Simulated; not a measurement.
Molecular dynamics, with input and output: C₃H₁₂BNO (part 1 of 3)

C₃H₁₂BNO, computed with RKS r2SCAN-D4/6-31G*.

It belongs to a series of runs on one base structure; here: dynamics from the highest image of the converged band. Figures and captions count atoms from 1; the log counts them from 0 in places.

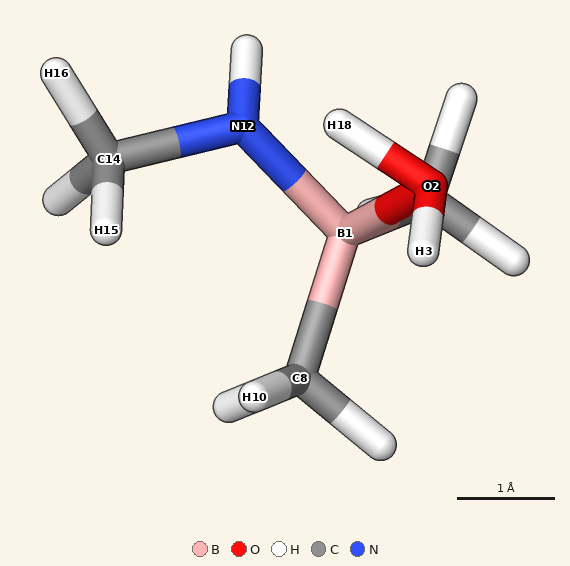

Fig. 1: The starting structure (stick view, seen at a tilt; atoms are numbered from 1 in the order of the input). Bond lengths as drawn: B–C 1.59 to 1.60 Å, B–N 1.58 Å, B–O 1.69 Å, C–H 1.09 to 1.10 Å, C–N 1.46 Å, H–N 1.02 Å and H–O 0.97 to 1.15 Å.

**Input**
```yaml
crystal:
  periodic: [false, false, false]
  atoms:
    - { symbol: B, position_ang: [0.087876, 0.420597, -0.05367] }
    - { symbol: O, position_ang: [-0.443229, -0.15057, 1.450107] }
    - { symbol: H, position_ang: [-1.38276, -0.391361, 1.373322] }
    - { symbol: C, position_ang: [1.547494, -0.176578, -0.291974] }
    - { symbol: H, position_ang: [1.525003, -1.262396, -0.453972] }
    - { symbol: H, position_ang: [2.016618, 0.26923, -1.182141] }
    - { symbol: H, position_ang: [2.222788, 0.005921, 0.557703] }
    - { symbol: C, position_ang: [-1.050216, 0.130908, -1.14058] }
    - { symbol: H, position_ang: [-1.108247, -0.94121, -1.37425] }
    - { symbol: H, position_ang: [-2.061474, 0.453592, -0.845641] }
    - { symbol: H, position_ang: [-0.828095, 0.641981, -2.088881] }
    - { symbol: "N", position_ang: [0.105444, 1.882211, 0.541157] }
    - { symbol: H, position_ang: [1.053319, 2.214045, 0.712244] }
    - { symbol: C, position_ang: [-0.719287, 2.9522, -0.016774] }
    - { symbol: H, position_ang: [-1.765621, 2.631814, -0.045036] }
    - { symbol: H, position_ang: [-0.658379, 3.853327, 0.605736] }
    - { symbol: H, position_ang: [-0.424123, 3.217561, -1.043224] }
    - { symbol: H, position_ang: [-0.365111, 0.996126, 1.530475] }
basis:
  gaussian: { orbitals: "6-31G*" }
hamiltonian:
  xc: r2scan
  dispersion: d4
md:
  timestep: 0.5
  n_steps: 200
  ensemble: nve
  temperature: 300.0
  initial_velocities: maxwell_boltzmann
  seed: 10794
```

Run as:
```bash
dft run input.yaml --threads 4 --pin off --max-ram 5120MiB --backend cpu --events-out ev --progress --plain --runs-dir out
```

**What the program printed**
```
Engine: dft, aarch64-unknown-linux-gnu
Functional definition: r2SCAN
  parameter k0 = 0.174
  parameter k1 = 0.065
  parameter a1 = 4.9479
  exchange = r2scan_x(k0 = k0, k1 = k1, a1 = a1)
  correlation = r2scan_c
1501 factors; their error is unknown
mean field evaluation 1: about -7502.1941 eV, gradient 8.0e1 eV
mean field evaluation 2: about -7491.7459 eV, gradient 1.0e2 eV
mean field evaluation 4: about -7516.1637 eV, gradient 4.1e0 eV
mean field evaluation 8: about -7516.2066 eV, gradient 7.9e-2 eV
mean field evaluation 16: about -7516.1123 eV, gradient 2.0e-4 eV
mean field -7516.11232630 eV, -276.2120333876 hartree, gradient 3.5e-5 eV, S^2 0.000000; 0 other end points of the search recorded, 0 dependent functions left out
the calculation of the forces begins
reference -7516.11233439 eV, -276.2120336850 hartree; 25, 25 occupied and 89, 89 virtual orbitals, 1501 factors
md step     0: t =     0.00 fs  T =   300.0 K  F+E_penalty+E_count = -7516.21037693 eV  E_kin = 0.620448 eV  conserved = -7515.58992894 eV  (29 SCF iters)
these checks for a lower state are left out or cut short: starts, cluster_reference, orbital_swaps, neighbouring_geometries, increment
1501 factors; their error is unknown
mean field -7516.09901457 eV, -276.2115441907 hartree, gradient 2.5e-5 eV, S^2 0.000000; 0 other end points of the search recorded, 0 dependent functions left out
the calculation of the forces begins
reference -7516.09902268 eV, -276.2115444885 hartree; 25, 25 occupied and 89, 89 virtual orbitals, 1501 factors
md step     1: t =     0.50 fs  T =   293.7 K  F+E_penalty+E_count = -7516.19702727 eV  E_kin = 0.607344 eV  conserved = -7515.58968298 eV  (31 SCF iters, 3 dispersion substeps)
[... from here on the SCF iterations and repeated set-up lines of each step are left out, up to the last step ...]
md step     2: t =     1.00 fs  T =   276.5 K  F+E_penalty+E_count = -7516.16106424 eV  E_kin = 0.571931 eV  conserved = -7515.58913276 eV  (31 SCF iters, 3 dispersion substeps)
md step     3: t =     1.50 fs  T =   252.7 K  F+E_penalty+E_count = -7516.11099414 eV  E_kin = 0.522524 eV  conserved = -7515.58846968 eV  (30 SCF iters, 3 dispersion substeps)
md step     4: t =     2.00 fs  T =   226.9 K  F+E_penalty+E_count = -7516.05719461 eV  E_kin = 0.469306 eV  conserved = -7515.58788823 eV  (30 SCF iters, 3 dispersion substeps)
md step     5: t =     2.50 fs  T =   203.7 K  F+E_penalty+E_count = -7516.00883795 eV  E_kin = 0.421305 eV  conserved = -7515.58753279 eV  (30 SCF iters, 3 dispersion substeps)
md step     6: t =     3.00 fs  T =   185.7 K  F+E_penalty+E_count = -7515.97158066 eV  E_kin = 0.384113 eV  conserved = -7515.58746739 eV  (31 SCF iters, 3 dispersion substeps)
md step     7: t =     3.50 fs  T =   173.5 K  F+E_penalty+E_count = -7515.94653337 eV  E_kin = 0.358868 eV  conserved = -7515.58766523 eV  (31 SCF iters, 3 dispersion substeps)
md step     8: t =     4.00 fs  T =   165.7 K  F+E_penalty+E_count = -7515.93067431 eV  E_kin = 0.342653 eV  conserved = -7515.58802086 eV  (30 SCF iters, 3 dispersion substeps)
md step     9: t =     4.50 fs  T =   159.6 K  F+E_penalty+E_count = -7515.91853094 eV  E_kin = 0.330153 eV  conserved = -7515.58837771 eV  (31 SCF iters, 3 dispersion substeps)
md step    10: t =     5.00 fs  T =   152.8 K  F+E_penalty+E_count = -7515.90465606 eV  E_kin = 0.316079 eV  conserved = -7515.58857661 eV  (31 SCF iters, 3 dispersion substeps)
md step    11: t =     5.50 fs  T =   143.9 K  F+E_penalty+E_count = -7515.88610998 eV  E_kin = 0.297591 eV  conserved = -7515.58851868 eV  (31 SCF iters, 3 dispersion substeps)
md step    12: t =     6.00 fs  T =   133.3 K  F+E_penalty+E_count = -7515.86396028 eV  E_kin = 0.275741 eV  conserved = -7515.58821922 eV  (31 SCF iters, 3 dispersion substeps)
md step    13: t =     6.50 fs  T =   123.4 K  F+E_penalty+E_count = -7515.84299031 eV  E_kin = 0.255176 eV  conserved = -7515.58781427 eV  (30 SCF iters, 3 dispersion substeps)
md step    14: t =     7.00 fs  T =   117.0 K  F+E_penalty+E_count = -7515.82957172 eV  E_kin = 0.242076 eV  conserved = -7515.58749542 eV  (31 SCF iters, 3 dispersion substeps)
md step    15: t =     7.50 fs  T =   116.7 K  F+E_penalty+E_count = -7515.82871042 eV  E_kin = 0.241303 eV  conserved = -7515.58740780 eV  (31 SCF iters, 3 dispersion substeps)
md step    16: t =     8.00 fs  T =   122.9 K  F+E_penalty+E_count = -7515.84179319 eV  E_kin = 0.254208 eV  conserved = -7515.58758474 eV  (31 SCF iters, 3 dispersion substeps)
md step    17: t =     8.50 fs  T =   134.5 K  F+E_penalty+E_count = -7515.86604033 eV  E_kin = 0.278087 eV  conserved = -7515.58795301 eV  (31 SCF iters, 3 dispersion substeps)
md step    18: t =     9.00 fs  T =   148.6 K  F+E_penalty+E_count = -7515.89561869 eV  E_kin = 0.307235 eV  conserved = -7515.58838384 eV  (31 SCF iters, 3 dispersion substeps)
md step    19: t =     9.50 fs  T =   161.9 K  F+E_penalty+E_count = -7515.92365570 eV  E_kin = 0.334909 eV  conserved = -7515.58874672 eV  (31 SCF iters, 3 dispersion substeps)
md step    20: t =    10.00 fs  T =   171.8 K  F+E_penalty+E_count = -7515.94430350 eV  E_kin = 0.355355 eV  conserved = -7515.58894801 eV  (31 SCF iters, 3 dispersion substeps)
md step    21: t =    10.50 fs  T =   176.6 K  F+E_penalty+E_count = -7515.95422619 eV  E_kin = 0.365274 eV  conserved = -7515.58895264 eV  (31 SCF iters, 3 dispersion substeps)
md step    22: t =    11.00 fs  T =   176.2 K  F+E_penalty+E_count = -7515.95316498 eV  E_kin = 0.364378 eV  conserved = -7515.58878736 eV  (31 SCF iters, 3 dispersion substeps)
md step    23: t =    11.50 fs  T =   171.7 K  F+E_penalty+E_count = -7515.94353493 eV  E_kin = 0.355010 eV  conserved = -7515.58852470 eV  (31 SCF iters, 3 dispersion substeps)
md step    24: t =    12.00 fs  T =   164.9 K  F+E_penalty+E_count = -7515.92930444 eV  E_kin = 0.341050 eV  conserved = -7515.58825412 eV  (31 SCF iters, 3 dispersion substeps)
md step    25: t =    12.50 fs  T =   157.9 K  F+E_penalty+E_count = -7515.91462031 eV  E_kin = 0.326573 eV  conserved = -7515.58804755 eV  (31 SCF iters, 3 dispersion substeps)
md step    26: t =    13.00 fs  T =   152.2 K  F+E_penalty+E_count = -7515.90269866 eV  E_kin = 0.314765 eV  conserved = -7515.58793404 eV  (31 SCF iters, 3 dispersion substeps)
md step    27: t =    13.50 fs  T =   148.7 K  F+E_penalty+E_count = -7515.89537126 eV  E_kin = 0.307477 eV  conserved = -7515.58789378 eV  (31 SCF iters, 3 dispersion substeps)
md step    28: t =    14.00 fs  T =   147.7 K  F+E_penalty+E_count = -7515.89338450 eV  E_kin = 0.305511 eV  conserved = -7515.58787363 eV  (31 SCF iters, 3 dispersion substeps)
md step    29: t =    14.50 fs  T =   149.6 K  F+E_penalty+E_count = -7515.89717655 eV  E_kin = 0.309349 eV  conserved = -7515.58782802 eV  (31 SCF iters, 3 dispersion substeps)
md step    30: t =    15.00 fs  T =   154.6 K  F+E_penalty+E_count = -7515.90753873 eV  E_kin = 0.319782 eV  conserved = -7515.58775685 eV  (31 SCF iters, 3 dispersion substeps)
md step    31: t =    15.50 fs  T =   163.4 K  F+E_penalty+E_count = -7515.92561338 eV  E_kin = 0.337906 eV  conserved = -7515.58770728 eV  (30 SCF iters, 3 dispersion substeps)
md step    32: t =    16.00 fs  T =   176.2 K  F+E_penalty+E_count = -7515.95221730 eV  E_kin = 0.364488 eV  conserved = -7515.58772943 eV  (30 SCF iters, 3 dispersion substeps)
md step    33: t =    16.50 fs  T =   193.1 K  F+E_penalty+E_count = -7515.98716037 eV  E_kin = 0.399340 eV  conserved = -7515.58782076 eV  (30 SCF iters, 3 dispersion substeps)
md step    34: t =    17.00 fs  T =   213.4 K  F+E_penalty+E_count = -7516.02933455 eV  E_kin = 0.441407 eV  conserved = -7515.58792749 eV  (30 SCF iters, 3 dispersion substeps)
md step    35: t =    17.50 fs  T =   236.7 K  F+E_penalty+E_count = -7516.07755915 eV  E_kin = 0.489548 eV  conserved = -7515.58801094 eV  (30 SCF iters, 3 dispersion substeps)
md step    36: t =    18.00 fs  T =   262.6 K  F+E_penalty+E_count = -7516.13120917 eV  E_kin = 0.543073 eV  conserved = -7515.58813595 eV  (30 SCF iters, 3 dispersion substeps)
md step    37: t =    18.50 fs  T =   290.5 K  F+E_penalty+E_count = -7516.18939015 eV  E_kin = 0.600894 eV  conserved = -7515.58849664 eV  (30 SCF iters, 3 dispersion substeps)
md step    38: t =    19.00 fs  T =   318.7 K  F+E_penalty+E_count = -7516.24835425 eV  E_kin = 0.659050 eV  conserved = -7515.58930452 eV  (29 SCF iters, 3 dispersion substeps)
md step    39: t =    19.50 fs  T =   342.5 K  F+E_penalty+E_count = -7516.29883924 eV  E_kin = 0.708311 eV  conserved = -7515.59052793 eV  (29 SCF iters, 3 dispersion substeps)
md step    40: t =    20.00 fs  T =   355.7 K  F+E_penalty+E_count = -7516.32714360 eV  E_kin = 0.735581 eV  conserved = -7515.59156273 eV  (29 SCF iters, 3 dispersion substeps)
md step    41: t =    20.50 fs  T =   354.4 K  F+E_penalty+E_count = -7516.32426750 eV  E_kin = 0.733047 eV  conserved = -7515.59122002 eV  (30 SCF iters, 3 dispersion substeps)
md step    42: t =    21.00 fs  T =   344.7 K  F+E_penalty+E_count = -7516.30184854 eV  E_kin = 0.712989 eV  conserved = -7515.58885992 eV  (29 SCF iters, 3 dispersion substeps)
md step    43: t =    21.50 fs  T =   344.1 K  F+E_penalty+E_count = -7516.29796324 eV  E_kin = 0.711713 eV  conserved = -7515.58624993 eV  (29 SCF iters, 3 dispersion substeps)
md step    44: t =    22.00 fs  T =   369.2 K  F+E_penalty+E_count = -7516.35022270 eV  E_kin = 0.763639 eV  conserved = -7515.58658350 eV  (29 SCF iters, 3 dispersion substeps)
md step    45: t =    22.50 fs  T =   417.1 K  F+E_penalty+E_count = -7516.45278728 eV  E_kin = 0.862631 eV  conserved = -7515.59015675 eV  (29 SCF iters, 3 dispersion substeps)
md step    46: t =    23.00 fs  T =   464.1 K  F+E_penalty+E_count = -7516.55349564 eV  E_kin = 0.959845 eV  conserved = -7515.59365022 eV  (30 SCF iters, 3 dispersion substeps)
md step    47: t =    23.50 fs  T =   485.8 K  F+E_penalty+E_count = -7516.59918575 eV  E_kin = 1.004635 eV  conserved = -7515.59455053 eV  (29 SCF iters, 3 dispersion substeps)
md step    48: t =    24.00 fs  T =   473.5 K  F+E_penalty+E_count = -7516.57245583 eV  E_kin = 0.979282 eV  conserved = -7515.59317343 eV  (30 SCF iters, 3 dispersion substeps)
md step    49: t =    24.50 fs  T =   434.7 K  F+E_penalty+E_count = -7516.48998030 eV  E_kin = 0.898967 eV  conserved = -7515.59101379 eV  (30 SCF iters, 3 dispersion substeps)
md step    50: t =    25.00 fs  T =   383.3 K  F+E_penalty+E_count = -7516.38197576 eV  E_kin = 0.792817 eV  conserved = -7515.58915830 eV  (30 SCF iters, 3 dispersion substeps)
md step    51: t =    25.50 fs  T =   332.6 K  F+E_penalty+E_count = -7516.27575847 eV  E_kin = 0.687791 eV  conserved = -7515.58796753 eV  (30 SCF iters, 3 dispersion substeps)
md step    52: t =    26.00 fs  T =   291.1 K  F+E_penalty+E_count = -7516.18949559 eV  E_kin = 0.602139 eV  conserved = -7515.58735674 eV  (30 SCF iters, 3 dispersion substeps)
md step    53: t =    26.50 fs  T =   263.9 K  F+E_penalty+E_count = -7516.13282599 eV  E_kin = 0.545719 eV  conserved = -7515.58710734 eV  (29 SCF iters, 3 dispersion substeps)
md step    54: t =    27.00 fs  T =   252.8 K  F+E_penalty+E_count = -7516.10984168 eV  E_kin = 0.522795 eV  conserved = -7515.58704652 eV  (30 SCF iters, 3 dispersion substeps)
md step    55: t =    27.50 fs  T =   258.5 K  F+E_penalty+E_count = -7516.12163445 eV  E_kin = 0.534528 eV  conserved = -7515.58710668 eV  (30 SCF iters, 3 dispersion substeps)
md step    56: t =    28.00 fs  T =   280.4 K  F+E_penalty+E_count = -7516.16726740 eV  E_kin = 0.579902 eV  conserved = -7515.58736509 eV  (30 SCF iters, 3 dispersion substeps)
md step    57: t =    28.50 fs  T =   316.5 K  F+E_penalty+E_count = -7516.24267985 eV  E_kin = 0.654654 eV  conserved = -7515.58802633 eV  (30 SCF iters, 3 dispersion substeps)
md step    58: t =    29.00 fs  T =   361.9 K  F+E_penalty+E_count = -7516.33774540 eV  E_kin = 0.748372 eV  conserved = -7515.58937349 eV  (31 SCF iters, 3 dispersion substeps)
md step    59: t =    29.50 fs  T =   406.6 K  F+E_penalty+E_count = -7516.43253949 eV  E_kin = 0.840975 eV  conserved = -7515.59156408 eV  (31 SCF iters, 3 dispersion substeps)
md step    60: t =    30.00 fs  T =   436.2 K  F+E_penalty+E_count = -7516.49624299 eV  E_kin = 0.902101 eV  conserved = -7515.59414198 eV  (30 SCF iters, 3 dispersion substeps)
md step    61: t =    30.50 fs  T =   435.3 K  F+E_penalty+E_count = -7516.49577610 eV  E_kin = 0.900302 eV  conserved = -7515.59547368 eV  (29 SCF iters, 3 dispersion substeps)
md step    62: t =    31.00 fs  T =   400.3 K  F+E_penalty+E_count = -7516.42108189 eV  E_kin = 0.827928 eV  conserved = -7515.59315402 eV  (29 SCF iters, 3 dispersion substeps)
md step    63: t =    31.50 fs  T =   352.9 K  F+E_penalty+E_count = -7516.31711629 eV  E_kin = 0.729922 eV  conserved = -7515.58719383 eV  (29 SCF iters, 3 dispersion substeps)
md step    64: t =    32.00 fs  T =   335.2 K  F+E_penalty+E_count = -7516.27624424 eV  E_kin = 0.693155 eV  conserved = -7515.58308939 eV  (29 SCF iters, 3 dispersion substeps)
md step    65: t =    32.50 fs  T =   373.2 K  F+E_penalty+E_count = -7516.35793880 eV  E_kin = 0.771931 eV  conserved = -7515.58600799 eV  (30 SCF iters, 3 dispersion substeps)
md step    66: t =    33.00 fs  T =   448.2 K  F+E_penalty+E_count = -7516.51949018 eV  E_kin = 0.926934 eV  conserved = -7515.59255579 eV  (30 SCF iters, 3 dispersion substeps)
md step    67: t =    33.50 fs  T =   515.0 K  F+E_penalty+E_count = -7516.66135946 eV  E_kin = 1.065056 eV  conserved = -7515.59630316 eV  (29 SCF iters, 3 dispersion substeps)
md step    68: t =    34.00 fs  T =   542.7 K  F+E_penalty+E_count = -7516.71830043 eV  E_kin = 1.122465 eV  conserved = -7515.59583530 eV  (30 SCF iters, 3 dispersion substeps)
md step    69: t =    34.50 fs  T =   528.8 K  F+E_penalty+E_count = -7516.68690624 eV  E_kin = 1.093646 eV  conserved = -7515.59326058 eV  (30 SCF iters, 3 dispersion substeps)
md step    70: t =    35.00 fs  T =   487.8 K  F+E_penalty+E_count = -7516.59943377 eV  E_kin = 1.008899 eV  conserved = -7515.59053460 eV  (30 SCF iters, 3 dispersion substeps)
md step    71: t =    35.50 fs  T =   438.1 K  F+E_penalty+E_count = -7516.49447809 eV  E_kin = 0.905979 eV  conserved = -7515.58849913 eV  (30 SCF iters, 3 dispersion substeps)
md step    72: t =    36.00 fs  T =   394.2 K  F+E_penalty+E_count = -7516.40251453 eV  E_kin = 0.815229 eV  conserved = -7515.58728521 eV  (30 SCF iters, 3 dispersion substeps)
md step    73: t =    36.50 fs  T =   365.4 K  F+E_penalty+E_count = -7516.34246344 eV  E_kin = 0.755717 eV  conserved = -7515.58674655 eV  (29 SCF iters, 3 dispersion substeps)
md step    74: t =    37.00 fs  T =   356.1 K  F+E_penalty+E_count = -7516.32309672 eV  E_kin = 0.736412 eV  conserved = -7515.58668443 eV  (29 SCF iters, 3 dispersion substeps)
md step    75: t =    37.50 fs  T =   366.8 K  F+E_penalty+E_count = -7516.34566554 eV  E_kin = 0.758704 eV  conserved = -7515.58696134 eV  (29 SCF iters, 3 dispersion substeps)
md step    76: t =    38.00 fs  T =   395.7 K  F+E_penalty+E_count = -7516.40586668 eV  E_kin = 0.818312 eV  conserved = -7515.58755443 eV  (30 SCF iters, 3 dispersion substeps)
md step    77: t =    38.50 fs  T =   437.9 K  F+E_penalty+E_count = -7516.49426345 eV  E_kin = 0.905704 eV  conserved = -7515.58855917 eV  (30 SCF iters, 3 dispersion substeps)
md step    78: t =    39.00 fs  T =   485.9 K  F+E_penalty+E_count = -7516.59513450 eV  E_kin = 1.005010 eV  conserved = -7515.59012473 eV  (29 SCF iters, 3 dispersion substeps)
md step    79: t =    39.50 fs  T =   528.3 K  F+E_penalty+E_count = -7516.68484624 eV  E_kin = 1.092580 eV  conserved = -7515.59226665 eV  (30 SCF iters, 3 dispersion substeps)
md step    80: t =    40.00 fs  T =   550.4 K  F+E_penalty+E_count = -7516.73279314 eV  E_kin = 1.138330 eV  conserved = -7515.59446266 eV  (31 SCF iters, 3 dispersion substeps)
md step    81: t =    40.50 fs  T =   539.4 K  F+E_penalty+E_count = -7516.71073794 eV  E_kin = 1.115517 eV  conserved = -7515.59522060 eV  (30 SCF iters, 3 dispersion substeps)
md step    82: t =    41.00 fs  T =   494.6 K  F+E_penalty+E_count = -7516.61545911 eV  E_kin = 1.022841 eV  conserved = -7515.59261838 eV  (30 SCF iters, 3 dispersion substeps)
md step    83: t =    41.50 fs  T =   438.3 K  F+E_penalty+E_count = -7516.49367037 eV  E_kin = 0.906544 eV  conserved = -7515.58712658 eV  (30 SCF iters, 3 dispersion substeps)
md step    84: t =    42.00 fs  T =   408.8 K  F+E_penalty+E_count = -7516.42924927 eV  E_kin = 0.845508 eV  conserved = -7515.58374077 eV  (30 SCF iters, 3 dispersion substeps)
md step    85: t =    42.50 fs  T =   427.7 K  F+E_penalty+E_count = -7516.47116514 eV  E_kin = 0.884583 eV  conserved = -7515.58658252 eV  (30 SCF iters, 3 dispersion substeps)
```

The r2SCAN-D4/6-31G* dynamics run behind this (18 atoms in its input) took 7.6 min of wall time on 4 threads of Arm Neoverse V2, with a peak memory of 0.21 GiB. The host was shared, and the program was a development build.
